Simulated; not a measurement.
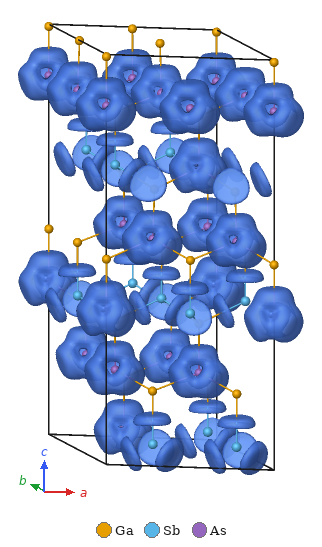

*Ga$_{8}$Sb$_{3}$As$_{5}$. Isosurface of the ELF at 0.6 (blue), seen slightly off an axis. Only the valence region is drawn (cores and ρ < 0.01 e/Å³ removed). Sticks mark near contacts.*

Space group R3m; a generated structure, not necessarily the stable one.

Method: DFT HSE06, scalar-relativistic, plane waves, PAW.

In a PAW calculation such maps are meaningful between the atoms, not at the nuclei.

Question: What do the ELF domains correspond to?

Answer: The ELF exceeds this value in 36 regions between bonded Ga–Sb atoms (shared pairs) and 15 regions on As in which the atom's valence shell and bonds are merged, counted in one cell of 48 atoms. Any copies at cell faces, edges or corners count once.

Values along some short contacts:
Ga–As (2.42 Å): the ELF peaks at about 0.80 between the atoms (a covalent bond). Ga–Sb (2.56 Å): the ELF peaks at about 0.75 between the atoms.

The HSE06 single point behind this (16 atoms in its input) needed 74 s of wall time on 16 threads of Intel Xeon Platinum 8488C (Sapphire Rapids), with a peak memory of 6.9 GiB. The host was shared with other jobs. The program was a development build.
